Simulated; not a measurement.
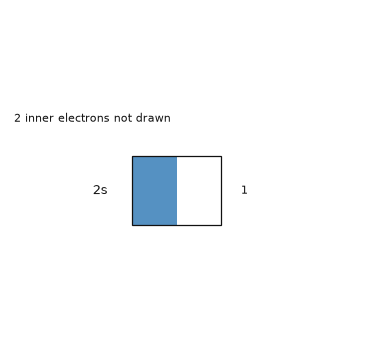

**Figure 1.** The outer shells as the input fills them: a box for each of the 2l + 1 orbitals, shaded by the share of the shell that is filled, with the electron count at the right.

# Run report: Li, atomic calculation

- system: atomic lithium (Li) in the configuration [He] 2s1 (high spin).
- method: non-relativistic Kohn-Sham, r2SCAN, spin-polarised, spherical densities, point nucleus (the in-house radial solver)

Input:
```
Z 3
configuration [He] 2s1
relativity non-relativistic
functional r2scan,r2scan
spin polarised
nucleus point
```

Energies in input and log are in hartree, lengths in bohr.

Hardware: 1 CPU thread, shared host.

The program's output:
```
1s      1   1.0000          -1.95808688
2s      1   1.0000          -0.11998843
1s      2   1.0000          -1.95203613
2s      2   0.0000          -0.00986610
Etot -7.479858892997942
Ekin 7.439956132065366
Encl -17.154378955468523
Eh 4.060003690557721
Exc -1.8254397601525056
err 5.244382991488931e-07
it 17
```

Orbitals:

| orbital | occupation | energy (eV) | ⟨r⟩ (bohr) | outer maximum (bohr) |
| --- | --- | --- | --- | --- |
| 1s up | 1 | −53.282 | 0.5766 | 0.361 |
| 1s down | 1 | −53.118 | 0.5792 | 0.362 |
| 2s up | 1 | −3.265 | 3.806 | 3.08 |

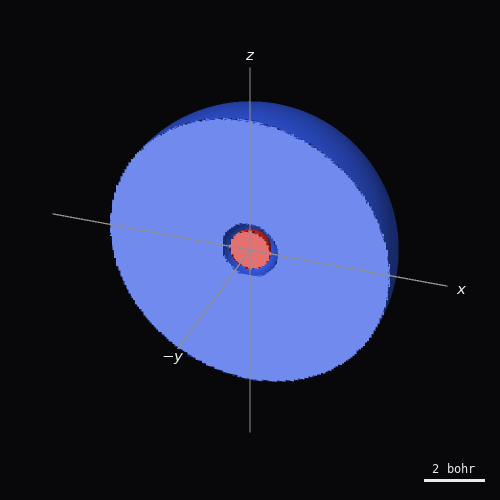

**Figure 2.** The 2s orbital of up spin. The surface of constant |ψ| that holds about 80 % of the electron is drawn, blue where ψ is positive and red where it is negative, with the half in front of the xz plane cut away and the cut face painted. The radial function comes from the spherical calculation and is multiplied by a real spherical harmonic; the overall sign is chosen so that the largest lobe of P(r) is positive. It has no angular node and 1 radial node, at r = 0.835 bohr. The outermost maximum of P² lies at 3.08 bohr, ⟨r⟩ = 3.81 bohr, 90 % of the charge lies within 5.93 bohr, and the eigenvalue is −3.27 eV, with 1 electron in the shell for this spin.

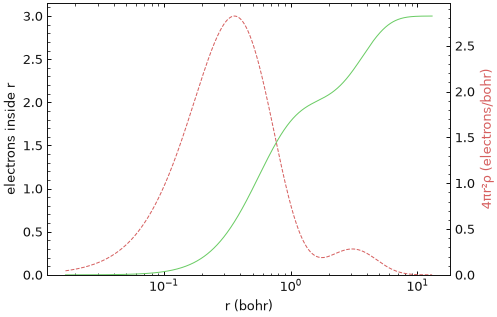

**Figure 3.** The number of electrons inside radius r (solid) and the radial density 4πr²ρ (dashed). The count levels off at 3 electrons. Half of them lie within 0.747 bohr, 90 % within 4.43 bohr and 99 % within 7.36 bohr. The radial density has a minimum at 1.78 bohr, where the count stands at 2.0; this parts the shells that the density resolves.

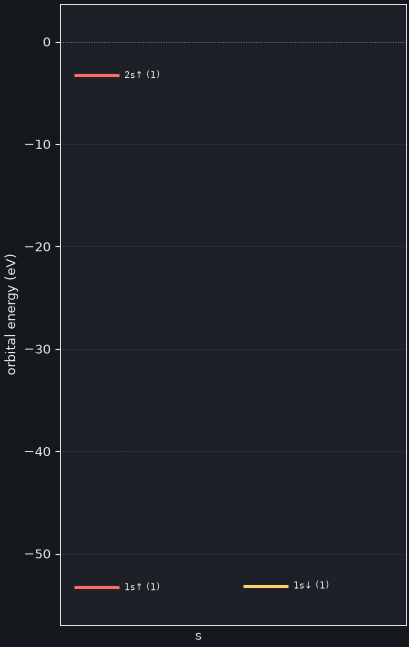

**Figure 4.** The outer levels are drawn by angular momentum (occupations in brackets, up spins at the left of each column and down spins at the right). The highest occupied level is 2s up at −3.27 eV. From the top down the occupied levels run 2s up (−3.27 eV), 1s down (−53.1 eV), 1s up (−53.3 eV). The largest exchange splitting (down less up) among the shells drawn in both spins is that of 1s, 0.165 eV.

Summary:

| quantity | value |
| --- | --- |
| outcome | converged |
| total energy | −7.479859 hartree |
| kinetic energy | 7.439956 hartree |
| electron–nucleus energy | −17.154379 hartree |
| Hartree energy | 4.060004 hartree |
| exchange–correlation energy | −1.825440 hartree |
| radius at density 0.001 e/bohr³ | 4.18 bohr |
| SCF iterations | 17 |

The run behind this needed 0.19 s (wall time) on one thread (processor not recorded).
